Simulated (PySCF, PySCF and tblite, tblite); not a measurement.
# C₅H₇BrO: a scan of ring puckering, part 4 of 4

PySCF and tblite. Atoms count from 0. Earlier steps stand in the parts before.

## 21. Couplings, coordinate held at 32.4: B3LYP/pcseg-1+pcJ-1

The job: settings as JSON, then the geometry in Å.

```
{"job": {"kind": "j", "xc": "B3LYP", "basis": {"default": "pcseg-1", "H": "pcJ-1"}, "nuclei": ["H"], "every": 2, "pop": false}, "charge": 0, "multiplicity": 1}
C      2.041230     0.278234     0.618731
O      1.099282    -0.263108    -0.277898
C     -0.141613    -0.515754     0.298499
C     -1.074986     0.681407     0.430013
C     -1.356551     0.537844    -0.871643
Br    -2.318361     1.586996    -2.100198
C     -1.195831    -0.952874    -0.829769
H      2.975742     0.354751     0.066966
H      1.740667     1.271746     0.968273
H      2.178823    -0.377843     1.486485
H     -0.044232    -1.186054     1.167922
H     -1.058906     1.529284     1.092141
H     -2.049091    -1.483640    -0.429838
H     -0.773694    -1.460309    -1.696977
```

The log of the run:

```text
coarse grid: 55720 points
cycle   1  E = -2843.6446959116  dE = -9.254e-02  |g| = 5.646e-01  |ddm| = 3.623e+00
cycle   2  E = -2843.5540767991  dE =  9.062e-02  |g| = 8.847e-01  |ddm| = 1.404e+00
cycle   3  E = -2843.7090023779  dE = -1.549e-01  |g| = 9.448e-02  |ddm| = 9.306e-01
cycle   4  E = -2843.7103818984  dE = -1.380e-03  |g| = 5.695e-02  |ddm| = 1.541e-01
cycle   5  E = -2843.7111230024  dE = -7.411e-04  |g| = 2.004e-02  |ddm| = 7.164e-02
cycle   6  E = -2843.7112113512  dE = -8.835e-05  |g| = 5.295e-03  |ddm| = 2.193e-02
cycle   7  E = -2843.7112178684  dE = -6.517e-06  |g| = 1.214e-03  |ddm| = 6.951e-03
final grid: 117928 points
cycle   8  E = -2843.7112020859  dE =  3.610e-07  |g| = 1.694e-03  |ddm| = 4.608e-03
cycle   9  E = -2843.7112008278  dE =  1.258e-06  |g| = 2.729e-03  |ddm| = 6.113e-03
cycle  10  E = -2843.7112028871  dE = -2.059e-06  |g| = 3.195e-04  |ddm| = 3.755e-03
cycle  11  E = -2843.7112029098  dE = -2.264e-08  |g| = 8.033e-05  |ddm| = 3.556e-04
cycle  12  E = -2843.7112029114  dE = -1.664e-09  |g| = 1.204e-05  |ddm| = 1.006e-04
cycle  13  E = -2843.7112029115  dE = -3.820e-11  |g| = 2.612e-06  |ddm| = 1.211e-05
converged SCF energy = -2843.7112029115

Indirect spin-spin couplings (Hz)
  i      j    bonds     total        FC       PSO       DSO        SD
  7 H    8 H    2    -11.781   -11.234     1.972    -2.519         -
  7 H    9 H    2    -12.349   -11.756     1.987    -2.580         -
  7 H   10 H    4     -0.850    -0.310     1.188    -1.728         -
  7 H   11 H    5     -0.232     0.009     0.715    -0.956         -
  7 H   12 H    5     -0.432    -0.040     0.975    -1.367         -
  7 H   13 H    5     -0.238    -0.066     0.531    -0.702         -
  8 H    9 H    2     -8.616    -8.146     1.873    -2.343         -
  8 H   10 H    4      0.550     0.684     0.487    -0.621         -
  8 H   11 H    5      0.742     0.110    -1.007     1.640         -
  8 H   12 H    5     -0.475    -0.137     0.881    -1.220         -
  8 H   13 H    5     -0.319     0.011     0.857    -1.188         -
  9 H   10 H    4      0.676     0.052    -1.132     1.756         -
  9 H   12 H    5     -0.353    -0.131     0.656    -0.878         -
  9 H   13 H    5     -0.239     0.007     0.688    -0.934         -
 10 H   11 H    3     -0.633    -0.459     0.803    -0.977         -
 10 H   12 H    3      2.841     2.584     0.072     0.184         -
 10 H   13 H    3      0.110     0.390     1.032    -1.313         -
 11 H   12 H    4     -3.761    -3.324     1.106    -1.542         -
 11 H   13 H    4      6.742     7.454     1.555    -2.268         -
 12 H   13 H    2     -6.569    -6.400     2.042    -2.212         -
```

Run time: 24 s. Hardware: 1 thread of Intel Xeon Platinum 8488C, shared host; peak memory 0.9 GiB.

In short: HOMO -6.78 eV, LUMO -1.07 eV; dipole 2.13 D.

## 22. The scan in numbers

The job: settings as JSON, then the geometry in Å.

```
{"job": {"smiles": "COC1C=C(Br)C1", "charge": 0, "mult": 1, "motion": "ring puckering", "what": "4-membered ring", "atoms": [2, 3, 4, 6], "ring": [2, 3, 4, 6], "study": "scan", "drives": [{"terms": [["t", [2, 3, 4, 6], 1]], "values": [-40, -32, -24, -16, -8, 0, 8, 16, 24, 32, 40]}], "seed": 595, "jobs": [{"kind": "nmr", "xc": "PBE", "basis": "pcSseg-1", "every": 1}, {"kind": "j", "xc": "B3LYP", "basis": {"default": "pcseg-1", "H": "pcJ-1"}, "nuclei": ["H"], "every": 2}], "xc": "PBE", "basis": "pcSseg-1", "kind": "scan"}, "charge": 0, "multiplicity": 1}
C      2.092479     0.127896     0.758278
O      1.210667    -0.418302    -0.194117
C     -0.126715    -0.404879     0.208595
C     -0.869510     0.924612     0.173522
C     -1.700211     0.487995    -0.767323
Br    -3.187233     1.234935    -1.636685
C     -1.094267    -0.876140    -0.911360
H      3.094137     0.004472     0.352387
H      1.895744     1.192086     0.924867
H      2.016512    -0.402094     1.715634
H     -0.252835    -0.941024     1.161731
H     -0.753991     1.845371     0.711145
H     -1.738011    -1.717392    -0.662837
H     -0.587445    -1.058008    -1.856002
```

The log of the run:

```text
coordinate    xTB      DFT (kcal/mol)
   -32.20   18.358   18.237
   -26.20   11.249   10.993
   -20.00    6.003    5.682
   -13.60    2.464    2.137
    -7.00    0.504    0.294
    -0.20    0.000    0.000
     6.70    0.865    1.124
    13.50    3.098    3.625
    20.10    6.768    7.564
    26.40   12.020   13.047
    32.40   18.993   20.211
```

Shieldings (ppm) of atoms that vary much, hydrogens weighed ten times:

| coordinate (°) | DFT energy (kcal/mol) | Br5 | O1 | C4 | C3 | H13 |
| --- | --- | --- | --- | --- | --- | --- |
| -32.2 | 18.24 | 1926 | 261.8 | 32.4 | 30.9 | 28.42 |
| -26.2 | 10.99 | 1945 | 264.7 | 33.7 | 32.5 | 28.47 |
| -20.0 | 5.68 | 1957 | 267.3 | 34.5 | 34.3 | 28.52 |
| -13.6 | 2.14 | 1961 | 269.5 | 34.6 | 35.9 | 28.59 |
| -7.0 | 0.29 | 1959 | 270.6 | 33.5 | 37.0 | 28.66 |
| -0.2 | 0.00 | 1949 | 270.3 | 31.4 | 37.2 | 28.76 |
| 6.7 | 1.12 | 1936 | 267.4 | 28.1 | 36.5 | 28.90 |
| 13.5 | 3.62 | 1919 | 261.4 | 24.5 | 34.8 | 29.02 |
| 20.1 | 7.56 | 1898 | 252.5 | 21.3 | 32.0 | 29.12 |
| 26.4 | 13.05 | 1874 | 241.7 | 18.4 | 29.1 | 29.16 |
| 32.4 | 20.21 | 1845 | 230.5 | 16.4 | 26.4 | 29.14 |

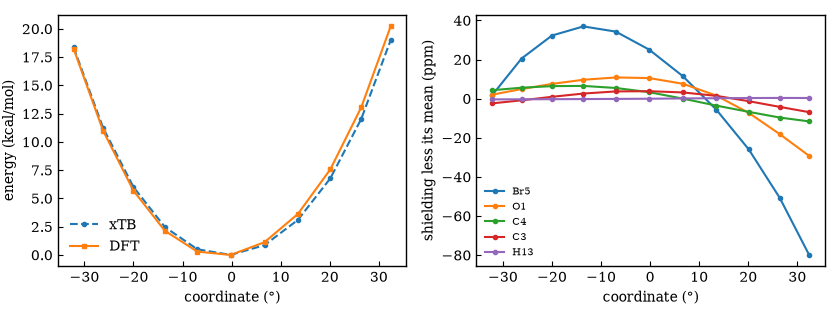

Energy and shieldings along the coordinate.

Couplings (Hz) that vary most among those listed at every point:

| coordinate (°) | H11–H12 | H12–H13 | H10–H13 | H10–H12 | H10–H11 | H7–H8 |
| --- | --- | --- | --- | --- | --- | --- |
| -32.2 | 7.2 | -7.0 | 3.1 | 3.4 | 0.5 | -11.8 |
| -20.0 | 4.4 | -11.8 | 2.2 | 4.4 | 0.9 | -11.9 |
| -7.0 | 0.5 | -14.5 | 1.3 | 4.8 | 0.8 | -12.0 |
| 6.7 | -3.0 | -14.5 | 0.5 | 4.6 | 0.4 | -11.9 |
| 20.1 | -4.5 | -11.5 | 0.1 | 3.9 | -0.1 | -11.9 |
| 32.4 | -3.8 | -6.6 | 0.1 | 2.8 | -0.6 | -11.8 |

## 23. Summary of results

What follows sums up all 4 parts.

```
                   quantity                          value
energy range along the scan  DFT 20.21, xTB 18.99 kcal/mol
            range of σ(Br5)               1845 to 1961 ppm
```

**Reading.** The coupling H11–H12 swings from -4.5 to 7.2 Hz along the coordinate. The DFT energy changes by 20.21 kcal/mol over the points computed, against kT of 0.59 kcal/mol at 298 K.
